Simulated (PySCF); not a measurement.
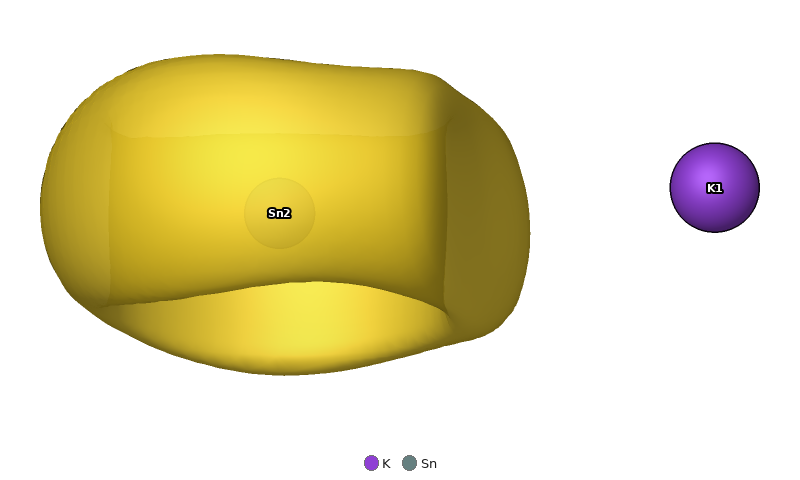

The picture shows: KSn (charge +1, triplet). Isosurface of the ELF at 0.8 (yellow), seen from one side. Only the valence region is drawn (cores and ρ < 0.01 e/Å³ removed).

Core potentials replace the inner electrons of Sn.

Theory: PBE0/def2-SVP, non-relativistic Hamiltonian with scalar-relativistic core potentials where named, at a bond length of 3.921 Å in PySCF 2.14.0.

Question: Identify the bonds, lone pairs and shells in this picture.

Answer: At this value the surface marks out one region wrapped around Sn (its valence shell).

Values along some short contacts:
K–Sn (3.92 Å): the ELF peaks at about 0.90 in the valence shell of Sn, 1.7 Å from its nucleus, and is about 0.55 at the midpoint.
